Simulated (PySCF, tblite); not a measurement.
# C₂H₆AlCl: metal-cation adducts, part 2 of 3

tblite 0.8.0 and PySCF 2.14.0. Atoms count from 0.

### 10 Optimising the geometry with GFN2-xTB

This step treats C₂H₆AlClNa+, `[CH3][Al]([CH3])[Cl].[Na+]`.

Job settings and geometry (Å):

```
{"job": {"kind": "relax", "xc": "GFN2-xTB", "basis": "xTB"}, "charge": 1, "multiplicity": 1}
C     -1.586300    -0.462100     0.566100
Al    -0.085200     0.586400    -0.071400
C      1.688000    -0.118400    -0.562300
Cl    -0.327100     2.697600    -0.161600
H     -1.802000    -0.254000     1.649200
H     -1.465400    -1.543600     0.453100
H     -2.519300    -0.170000     0.016600
H      2.061700     0.402500    -1.463700
H      2.416400     0.075700     0.232400
H      1.652600    -1.199400    -0.745000
Na    -0.362200     5.492800    -0.165500
```

Output:

```text
step      E/eV     max force
  0    -350.19431    1.429
  1    -350.23297    0.445
  2    -350.24806    0.374
  3    -350.26203    0.468
  4    -350.29563    0.603
  5    -350.32160    0.434
  6    -350.33854    0.326
  7    -350.35163    0.304
  8    -350.36554    0.382
  9    -350.37447    0.284
 10    -350.38022    0.170
 11    -350.38442    0.246
 12    -350.38863    0.326
 13    -350.39310    0.248
 14    -350.39665    0.168
 15    -350.39917    0.147
 16    -350.40160    0.256
 17    -350.40405    0.244
 18    -350.40568    0.118
 19    -350.40654    0.068
 20    -350.40726    0.090
 21    -350.40854    0.169
 22    -350.41079    0.212
 23    -350.41409    0.242
 24    -350.41753    0.211
 25    -350.42048    0.162
 26    -350.42406    0.281
 27    -350.42902    0.337
 28    -350.43424    0.318
 29    -350.43780    0.204
 30    -350.43925    0.066
 31    -350.43963    0.042
 32    -350.43981    0.035
 33    -350.43996    0.026
 34    -350.44004    0.015
 35    -350.44008    0.016
 36    -350.44011    0.013
 37    -350.44014    0.015
 38    -350.44018    0.017
 39    -350.44022    0.020
 40    -350.44026    0.024
 41    -350.44032    0.023
 42    -350.44038    0.019
 43    -350.44042    0.015
 44    -350.44044    0.016
 45    -350.44046    0.013
 46    -350.44048    0.014
 47    -350.44050    0.011
 48    -350.44052    0.011
 49    -350.44053    0.013
 50    -350.44055    0.016
 51    -350.44059    0.022
 52    -350.44062    0.016
 53    -350.44064    0.014
 54    -350.44065    0.012
 55    -350.44067    0.016
 56    -350.44069    0.022
 57    -350.44073    0.020
 58    -350.44077    0.023
 59    -350.44082    0.028
 60    -350.44088    0.030
 61    -350.44100    0.053
 62    -350.44121    0.075
 63    -350.44151    0.079
 64    -350.44184    0.055
 65    -350.44208    0.031
 66    -350.44216    0.021
 67    -350.44218    0.018
 68    -350.44221    0.012
 69    -350.44222    0.009
```

Relaxation path: (not every step is listed)

```
step  energy from step 0 (eV)  largest force (eV/Å)
   0                   0.0000                1.4288
   1                  -0.0387                0.4455
   2                  -0.0538                0.3740
   3                  -0.0677                0.4676
   4                  -0.1013                0.6028
   5                  -0.1273                0.4341
   6                  -0.1442                0.3263
   7                  -0.1573                0.3044
   8                  -0.1712                0.3817
  13                  -0.1988                0.2481
  18                  -0.2114                0.1181
  23                  -0.2198                0.2425
  28                  -0.2399                0.3176
  33                  -0.2457                0.0263
  38                  -0.2459                0.0166
  43                  -0.2461                0.0149
  48                  -0.2462                0.0110
  53                  -0.2463                0.0137
  58                  -0.2465                0.0228
  63                  -0.2472                0.0790
  64                  -0.2475                0.0546
  65                  -0.2478                0.0309
  66                  -0.2479                0.0214
  67                  -0.2479                0.0177
  68                  -0.2479                0.0117
  69                  -0.2479                0.0087
```

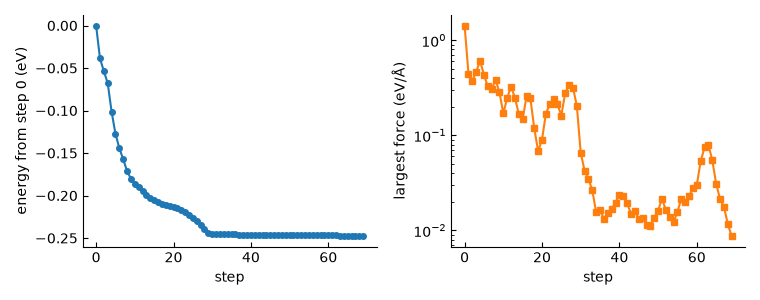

Energy and force, step by step.

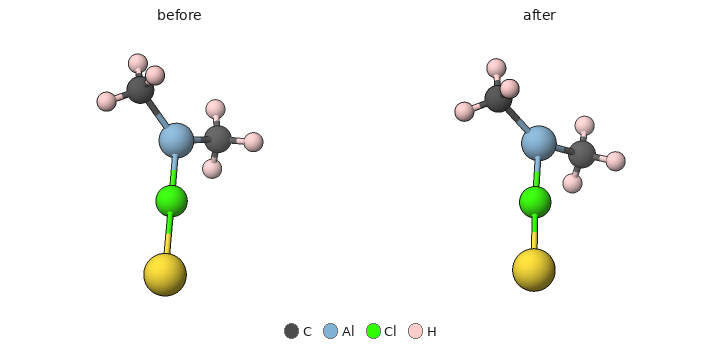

Before and after, at one scale.

Close pairs (by a distance rule), those that changed most:

```
    bond  before (Å)  after (Å)  change (Å)
Cl3–Na10       2.795      2.414      -0.381
  C0–Al1       1.939      1.979      +0.040
   C0–H4       1.124      1.097      -0.027
   C0–H6       1.121      1.097      -0.024
 Al1–Cl3       2.127      2.111      -0.016
   C2–H7       1.106      1.098      -0.009
  Al1–C2       1.970      1.979      +0.008
   C2–H9       1.097      1.093      -0.004
```

The final coordinates are the input of the step that follows.

### 11 Vibrational analysis with GFN2-xTB

Job settings and geometry (Å):

```
{"job": {"kind": "ir", "xc": "GFN2-xTB", "basis": "xTB"}, "charge": 1, "multiplicity": 1}
C     -1.741208    -0.345854     0.587186
Al    -0.016609     0.399020    -0.034789
C      1.818119    -0.049794    -0.623985
Cl    -0.207406     2.501324    -0.068147
H     -1.979086    -0.020757     1.607673
H     -1.735711    -1.438775     0.589806
H     -2.578279    -0.024072    -0.045120
H      2.056868     0.400632    -1.595927
H      2.573321     0.315283     0.083176
H      1.961634    -1.129306    -0.719823
Na    -0.480464     4.899869    -0.032064
```

Output:

```text
mode    cm-1     km/mol
  1      31.8     13.41
  2      49.2     17.52
  3      70.0      0.08
  4      77.4      0.08
  5     121.9     10.95
  6     138.1      6.64
  7     192.8      8.60
  8     197.0      0.48
  9     416.1     43.91
 10     533.3      0.01
 11     535.4      0.39
 12     549.6     11.23
 13     628.3    105.08
 14     642.1    327.90
 15     724.5     87.33
 16    1267.0      0.28
 17    1279.1      0.51
 18    1406.7      0.80
 19    1408.7      0.76
 20    1410.9      9.67
 21    1412.7      6.31
 22    2907.6      1.62
 23    2910.1      8.63
 24    2914.9     27.38
 25    2920.7      2.17
 26    2959.8      1.56
 27    2964.6      2.49
ZPE 183.450  H(298)-E 212.011  G(298)-E 90.989 kJ/mol  S 405.91 J/(mol K)
```

Which atoms move in the most intense modes:

```
cm⁻¹  km/mol                                  atoms
  32    13.4  Na10 38 %, Cl3 33 %, C0 11 %, C2 10 %
  49    17.5                    Cl3 61 %, Na10 26 %
 416    43.9                     Cl3 53 %, Al1 29 %
 550    11.2              H5 26 %, H9 25 %, H7 11 %
 628   105.1     H8 19 %, H4 18 %, H6 15 %, H7 15 %
 642   327.9    H9 22 %, H5 22 %, Al1 14 %, C2 11 %
 724    87.3             Al1 50 %, C2 20 %, C0 20 %
2915    27.4                       H8 47 %, H4 37 %
```

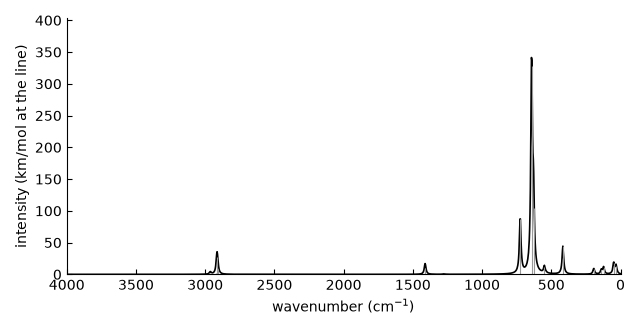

The infrared spectrum from these modes, unscaled. Lines are broadened to a width of 14 cm⁻¹ (Lorentzian).

### 12 Relaxing the molecule at PBE0-D3(BJ)/def2-SVP

This step treats C2H6AlClNa+, `[CH3][Al]([CH3])[Cl].[Na+]`.

Settings changed since step 11:

```diff
@@ -1,2 +1,2 @@
-{"job": {"kind": "ir", "xc": "GFN2-xTB", "basis": "xTB"}, "charge": 1, "multiplicity": 1}
+{"job": {"xc": "PBE0", "basis": "def2-SVP", "d3": "d3bj", "grid": 1, "kind": "geom"}, "charge": 1, "multiplicity": 1}
 C     -1.741208    -0.345854     0.587186
```

Output:

```text
step   0  E = -943.85709009  max force = 0.031113
step   1  E = -943.86398922  max force = 0.008109
step   2  E = -943.86452759  max force = 0.002881
step   3  E = -943.86470790  max force = 0.000900
step   4  E = -943.86473459  max force = 0.000924
step   5  E = -943.86474279  max force = 0.000927
step   6  E = -943.86469723  max force = 0.001854
step   7  E = -943.86473592  max force = 0.001453
step   8  E = -943.86477953  max force = 0.001472
step   9  E = -943.86479290  max force = 0.000758
step  10  E = -943.86479750  max force = 0.000468
step  11  E = -943.86480108  max force = 0.000109
optimisation converged
```

Run time: 50 s. Hardware: 1 thread of Arm Neoverse V1, shared host.

Step by step: (the energy doesn't fall at every step)

```
step  energy from step 0 (eV)  largest force component (eV/Å)
   0                   0.0000                          1.5999
   1                  -0.1877                          0.4170
   2                  -0.2024                          0.1481
   3                  -0.2073                          0.0463
   4                  -0.2080                          0.0475
   5                  -0.2082                          0.0477
   6                  -0.2070                          0.0953
   7                  -0.2081                          0.0747
   8                  -0.2092                          0.0757
   9                  -0.2096                          0.0390
  10                  -0.2097                          0.0241
  11                  -0.2098                          0.0056
```

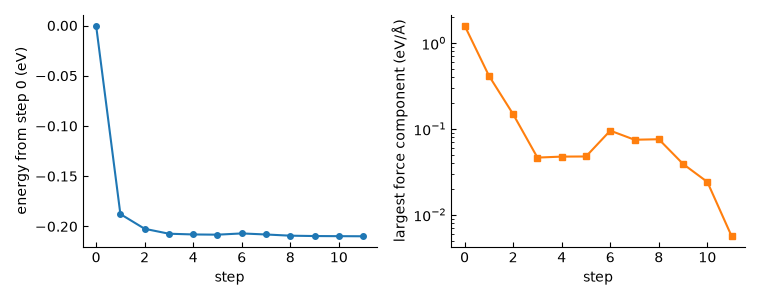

Energy and force, step by step.

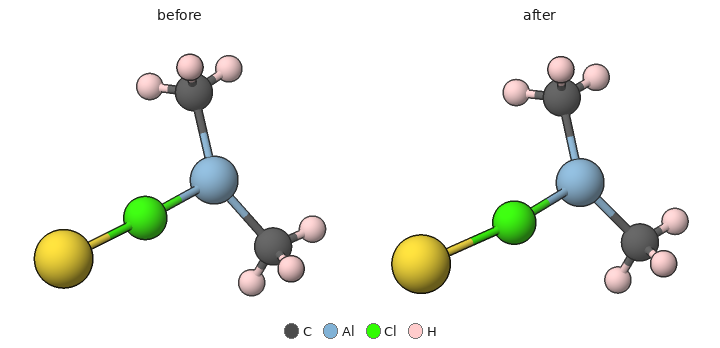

Before and after, at one scale.

Close pairs (by a distance rule), those that changed most:

```
    bond  before (Å)  after (Å)  change (Å)
Cl3–Na10       2.414      2.548      +0.134
 Al1–Cl3       2.111      2.234      +0.123
  Al1–C2       1.979      1.927      -0.052
  C0–Al1       1.979      1.928      -0.051
   C0–H5       1.093      1.101      +0.008
   C2–H9       1.093      1.101      +0.008
   C2–H8       1.097      1.103      +0.006
   C0–H4       1.097      1.103      +0.006
```

The end geometry stands in the next job.

```
                         at the end point                value
  point group (found at 0.08 Å tolerance)                   C1
rotational constants (GHz, main isotopes)  4.551, 1.055, 0.871
```

### 13 Single point (C2H6AlClNa+): wB97X-D3(BJ)/def2-TZVP

Geometry: PBE0-D3(BJ)/def2-SVP.

Job settings and geometry (Å):

```
{"job": {"kind": "sp", "xc": "wB97X", "basis": "def2-TZVP", "d3": "d3bj", "grid": 2}, "charge": 1, "multiplicity": 1}
C     -1.647194    -0.341899     0.589714
Al    -0.024239     0.456736    -0.077910
C      1.740041    -0.144287    -0.567403
Cl    -0.235352     2.665426    -0.338864
H     -1.894967     0.034972     1.596031
H     -1.553801    -1.437401     0.654914
H     -2.507583    -0.111967    -0.059956
H      2.013799     0.185106    -1.582952
H      2.501843     0.264159     0.117803
H      1.812668    -1.242703    -0.532637
Na    -0.534040     5.179710    -0.050471
```

Output:

```text
coarse grid: 10768 points
cycle   1  E = -944.7812111030  dE =  1.890e-01  |g| = 3.458e-01  |ddm| = 2.269e+00
cycle   2  E = -944.8075024448  dE = -2.629e-02  |g| = 2.016e-01  |ddm| = 4.603e-01
cycle   3  E = -944.8158050062  dE = -8.303e-03  |g| = 2.905e-02  |ddm| = 1.591e-01
cycle   4  E = -944.8161244560  dE = -3.194e-04  |g| = 7.619e-03  |ddm| = 4.337e-02
cycle   5  E = -944.8161475909  dE = -2.313e-05  |g| = 3.434e-03  |ddm| = 1.172e-02
cycle   6  E = -944.8161510432  dE = -3.452e-06  |g| = 4.990e-04  |ddm| = 3.606e-03
final grid: 89600 points
cycle   7  E = -944.8107069588  dE = -3.343e-05  |g| = 5.551e-03  |ddm| = 1.915e-02
cycle   8  E = -944.8107090415  dE = -2.083e-06  |g| = 2.826e-03  |ddm| = 4.216e-03
cycle   9  E = -944.8107099695  dE = -9.280e-07  |g| = 2.144e-04  |ddm| = 1.695e-03
cycle  10  E = -944.8107099817  dE = -1.213e-08  |g| = 9.085e-05  |ddm| = 2.397e-04
cycle  11  E = -944.8107099836  dE = -1.952e-09  |g| = 1.523e-05  |ddm| = 8.084e-05
converged SCF energy = -944.8107099836
```

It took 9.2 s on 1 thread of Arm Neoverse V1, shared host; peak memory 0.89 GiB.

### 14 Relaxing the molecule with GFN2-xTB

This step treats C₂H₆AlClZn (+2), `[CH3][Al]([CH3])[Cl].[Zn+2]`.

Job settings and geometry (Å):

```
{"job": {"kind": "relax", "xc": "GFN2-xTB", "basis": "xTB"}, "charge": 2, "multiplicity": 1}
C     -1.586300    -0.462100     0.566100
Al    -0.085200     0.586400    -0.071400
C      1.688000    -0.118400    -0.562300
Cl    -0.327100     2.697600    -0.161600
H     -1.802000    -0.254000     1.649200
H     -1.465400    -1.543600     0.453100
H     -2.519300    -0.170000     0.016600
H      2.061700     0.402500    -1.463700
H      2.416400     0.075700     0.232400
H      1.652600    -1.199400    -0.745000
Zn    -0.357100     5.030800    -0.162600
```

Output:

```text
step      E/eV     max force
  0    -339.61041    2.093
  1    -339.68552    0.974
  2    -339.72948    0.486
  3    -339.74718    0.391
  4    -339.75930    0.384
  5    -339.76453    0.280
  6    -339.76898    0.168
  7    -339.77183    0.151
  8    -339.77426    0.129
  9    -339.77598    0.135
 10    -339.77769    0.130
 11    -339.77988    0.150
 12    -339.78252    0.184
 13    -339.78523    0.189
 14    -339.78752    0.167
 15    -339.78917    0.104
 16    -339.79041    0.098
 17    -339.79152    0.161
 18    -339.79301    0.204
 19    -339.79567    0.224
 20    -339.80003    0.216
 21    -339.80545    0.209
 22    -339.81002    0.168
 23    -339.81381    0.160
 24    -339.81863    0.217
 25    -339.82383    0.247
 26    -339.82805    0.180
 27    -339.83031    0.097
 28    -339.83121    0.084
 29    -339.83190    0.090
 30    -339.83288    0.105
 31    -339.83428    0.108
 32    -339.83572    0.105
 33    -339.83670    0.087
 34    -339.83721    0.045
 35    -339.83746    0.042
 36    -339.83770    0.053
 37    -339.83802    0.056
 38    -339.83834    0.061
 39    -339.83858    0.046
 40    -339.83884    0.043
 41    -339.83918    0.047
 42    -339.83960    0.071
 43    -339.84003    0.081
 44    -339.84038    0.063
 45    -339.84062    0.035
 46    -339.84073    0.020
 47    -339.84078    0.019
 48    -339.84082    0.014
 49    -339.84085    0.017
 50    -339.84089    0.016
 51    -339.84093    0.013
 52    -339.84095    0.012
 53    -339.84097    0.016
 54    -339.84102    0.023
 55    -339.84111    0.029
 56    -339.84123    0.028
 57    -339.84134    0.025
 58    -339.84141    0.018
 59    -339.84147    0.021
 60    -339.84154    0.025
 61    -339.84163    0.021
 62    -339.84170    0.027
 63    -339.84176    0.030
 64    -339.84183    0.033
 65    -339.84197    0.040
 66    -339.84225    0.060
 67    -339.84266    0.074
 68    -339.84314    0.062
 69    -339.84357    0.041
 70    -339.84381    0.028
 71    -339.84392    0.019
 72    -339.84397    0.014
 73    -339.84390    0.034
 74    -339.84399    0.010
```

Hardware: 1 thread of Arm Neoverse V1, shared host.

Step by step: (not every step is listed)

```
step  energy from step 0 (eV)  largest force (eV/Å)
   0                   0.0000                2.0933
   1                  -0.0751                0.9738
   2                  -0.1191                0.4860
   3                  -0.1368                0.3908
   4                  -0.1489                0.3844
   5                  -0.1541                0.2799
   6                  -0.1586                0.1677
   7                  -0.1614                0.1511
   8                  -0.1639                0.1293
  14                  -0.1771                0.1667
  20                  -0.1896                0.2158
  26                  -0.2176                0.1798
  32                  -0.2253                0.1055
  38                  -0.2279                0.0609
  44                  -0.2300                0.0634
  50                  -0.2305                0.0157
  56                  -0.2308                0.0279
  62                  -0.2313                0.0268
  68                  -0.2327                0.0623
  69                  -0.2332                0.0406
  70                  -0.2334                0.0280
  71                  -0.2335                0.0185
  72                  -0.2336                0.0137
  73                  -0.2335                0.0341
  74                  -0.2336                0.0102
```

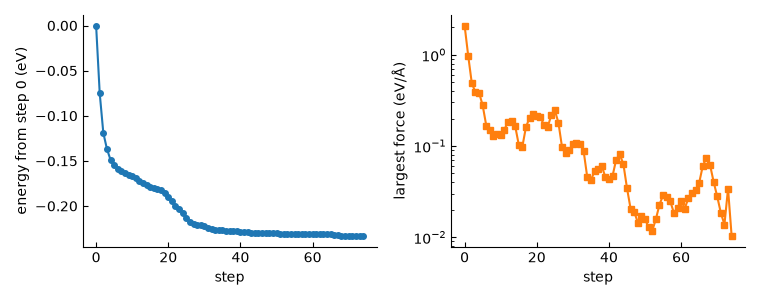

Energy and force, step by step.

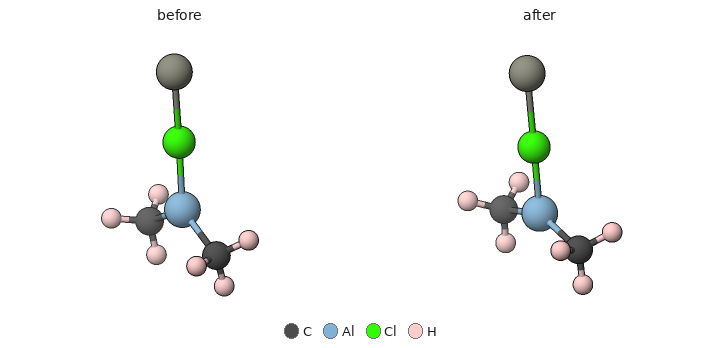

Before and after, at one scale.

Distances of close pairs at the start and the end, largest changes first:

```
    bond  before (Å)  after (Å)  change (Å)
  C0–Al1       1.939      2.025      +0.086
  Al1–C2       1.970      2.029      +0.058
Cl3–Zn10       2.333      2.356      +0.022
   C0–H4       1.124      1.105      -0.019
   C0–H6       1.121      1.105      -0.017
   C2–H8       1.095      1.104      +0.009
 Al1–Cl3       2.127      2.135      +0.008
   C0–H5       1.094      1.101      +0.007
```

The end geometry stands in the next job.

### 15 Vibrational analysis with GFN2-xTB

Job settings and geometry (Å):

```
{"job": {"kind": "ir", "xc": "GFN2-xTB", "basis": "xTB"}, "charge": 2, "multiplicity": 1}
C     -1.815196    -0.408413     0.602356
Al    -0.017715     0.282137    -0.023602
C      1.879923    -0.065367    -0.650675
Cl    -0.188010     2.409954    -0.023810
H     -1.999093    -0.008242     1.615360
H     -1.788955    -1.509103     0.616145
H     -2.588239    -0.043943    -0.097437
H      2.000232     0.371654    -1.657762
H      2.573391     0.417411     0.060382
H      2.034645    -1.155253    -0.672794
Zn    -0.414767     4.754773    -0.017289
```

Output:

```text
mode    cm-1     km/mol
  1     -15.5      1.20
  2      73.8      0.40
  3      76.1      2.36
  4      91.1      0.76
  5      91.1      1.72
  6     101.4      8.48
  7     198.1      0.05
  8     230.3      0.16
  9     367.3      0.53
 10     460.2     14.70
 11     534.0      0.16
 12     543.0     10.89
 13     586.6     26.54
 14     597.6     24.79
 15     606.9     58.99
 16    1099.5     53.68
 17    1141.7     57.37
 18    1250.9      3.00
 19    1258.8      8.42
 20    1260.9     86.96
 21    1261.6     48.46
 22    2826.6    132.11
 23    2829.2    524.80
 24    2837.2      2.82
 25    2843.8    100.41
 26    2868.0     55.82
 27    2879.0    205.88
ZPE 173.041  H(298)-E 202.299  G(298)-E 78.886 kJ/mol  S 413.93 J/(mol K)
```

Which atoms move in the most intense modes:

```
cm⁻¹  km/mol                               atoms
 607    59.0  H4 20 %, H8 20 %, H6 19 %, H7 19 %
1142    57.4  H5 17 %, H4 15 %, H6 15 %, H9 14 %
1261    87.0  H5 38 %, H9 18 %, H6 13 %, H4 11 %
2827   132.1  H6 36 %, H4 35 %, H8 11 %, H7 11 %
2829   524.8  H7 35 %, H8 34 %, H6 11 %, H4 10 %
2844   100.4  H8 31 %, H7 29 %, H4 16 %, H6 15 %
2868    55.8                    H9 44 %, H5 42 %
2879   205.9                    H5 47 %, H9 43 %
```

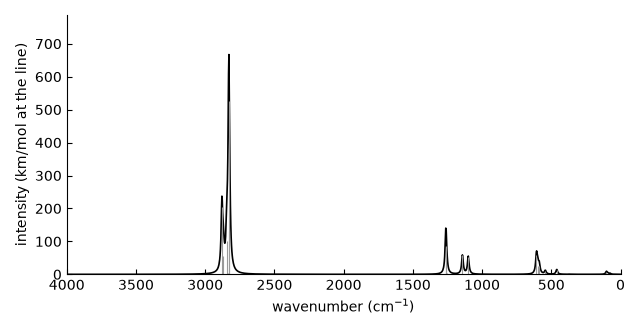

The infrared spectrum from these modes, unscaled. Lines are broadened to a width of 14 cm⁻¹ (Lorentzian).

[end of part 2 of 3]
